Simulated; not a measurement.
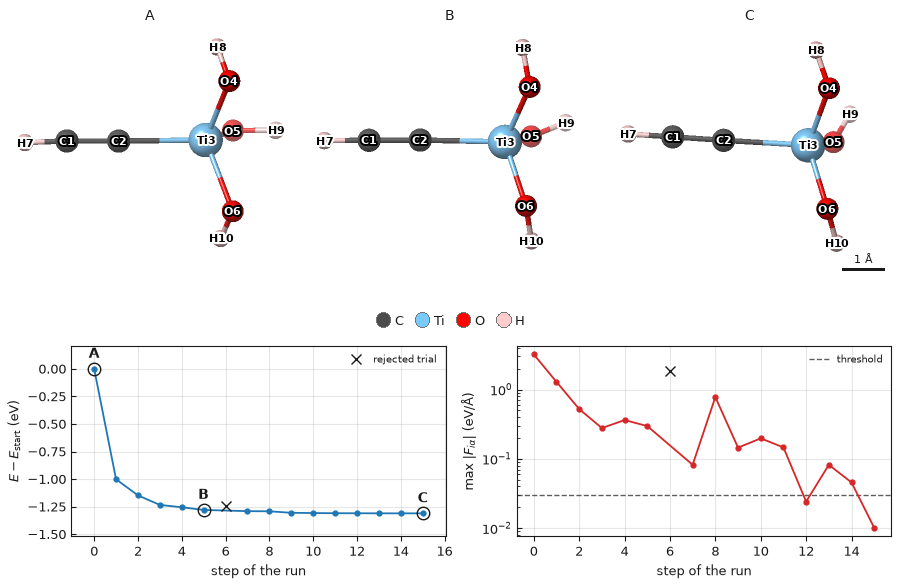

Frames of a relaxation of C2H4O3Ti (coarse preliminary run), marked on the history of the run. Style: ball-and-stick. Shown face on.

The start comes from a force field.

Method: RKS PBE-D4/def2-SVP.

Input
```yaml
crystal:
  periodic: [false, false, false]
  atoms:
    - {symbol: C, position_ang: [1.582600, -1.774700, -1.489000]}
    - {symbol: C, position_ang: [0.889900, -0.975600, -0.816700]}
    - {symbol: Ti, position_ang: [-0.252100, 0.344200, 0.360400]}
    - {symbol: O, position_ang: [-0.394100, -0.430000, 2.155800]}
    - {symbol: O, position_ang: [-1.971600, 0.644500, -0.473700]}
    - {symbol: O, position_ang: [0.739200, 2.066500, 0.533800]}
    - {symbol: H, position_ang: [2.123400, -2.392400, -2.098400]}
    - {symbol: H, position_ang: [-0.972300, -1.236300, 1.992600]}
    - {symbol: H, position_ang: [-2.428300, 1.293000, 0.202700]}
    - {symbol: H, position_ang: [0.766300, 2.409500, -0.364500]}
basis:
  gaussian: {orbitals: def2-SVP}
hamiltonian: {xc: pbe, dispersion: d4}
relax: {f_tol: 0.03, max_steps: 200}
```

Launched with:
```bash
dft run in.yaml --threads 4 --pin off --events-out ev --progress --plain --max-ram 11315MiB
```

Q: Describe the path.

A: The largest move after the best rigid fit is that of H9, 0.90 Å. Largest moves by element: H 0.90 Å, O 0.35 Å, C 0.23 Å, Ti 0.16 Å. Some distances before and after: Ti3–O6 1.995 → 1.795 Å, Ti3–O4 1.960 → 1.790 Å, Ti3–O5 1.935 → 1.786 Å, O5–H9 1.042 → 0.972 Å. Among the angles between lasting bonds that change: Ti3–O5–H9 101.9° → 136.5°, Ti3–O4–H8 102.1° → 127.9°, Ti3–O6–H10 103.9° → 125.4°. Among other motions, groups turn about Ti3–O5 by about 80°, Ti3–O6 by about 30°, Ti3–O4 by about 20°. The energy falls by 1.310 eV in 14 accepted moves (15 points after the start). Largest force component: 3.2 eV/Å at the start, 0.01 eV/Å at the end. The line search rejected the trial step at point 6 of the run, counted from 0. The forces were under the threshold at step 12 (counted from 0), but the run went on from there. From step 0 to 5: H9 moves most (0.45 Å), energy −1.279 eV. From step 5 to 15: H9 moves most (0.47 Å), energy −0.031 eV.

```json
{"step": "0", "E − E(0), eV": "0.0000", "largest force component, eV/Å": "3.2139", "note": ""}
{"step": "1", "E − E(0), eV": "-1.0011", "largest force component, eV/Å": "1.2922", "note": ""}
{"step": "2", "E − E(0), eV": "-1.1472", "largest force component, eV/Å": "0.5238", "note": ""}
{"step": "3", "E − E(0), eV": "-1.2338", "largest force component, eV/Å": "0.2783", "note": ""}
{"step": "4", "E − E(0), eV": "-1.2551", "largest force component, eV/Å": "0.3630", "note": ""}
{"step": "5", "E − E(0), eV": "-1.2792", "largest force component, eV/Å": "0.2976", "note": ""}
{"step": "6", "E − E(0), eV": "-1.2423", "largest force component, eV/Å": "1.8577", "note": "rejected"}
{"step": "7", "E − E(0), eV": "-1.2904", "largest force component, eV/Å": "0.0822", "note": ""}
{"step": "8", "E − E(0), eV": "-1.2917", "largest force component, eV/Å": "0.7789", "note": ""}
{"step": "9", "E − E(0), eV": "-1.3052", "largest force component, eV/Å": "0.1452", "note": ""}
{"step": "10", "E − E(0), eV": "-1.3075", "largest force component, eV/Å": "0.1977", "note": ""}
{"step": "11", "E − E(0), eV": "-1.3091", "largest force component, eV/Å": "0.1464", "note": ""}
{"step": "12", "E − E(0), eV": "-1.3096", "largest force component, eV/Å": "0.0242", "note": ""}
{"step": "13", "E − E(0), eV": "-1.3100", "largest force component, eV/Å": "0.0821", "note": ""}
{"step": "14", "E − E(0), eV": "-1.3102", "largest force component, eV/Å": "0.0457", "note": ""}
{"step": "15", "E − E(0), eV": "-1.3103", "largest force component, eV/Å": "0.0101", "note": ""}
```
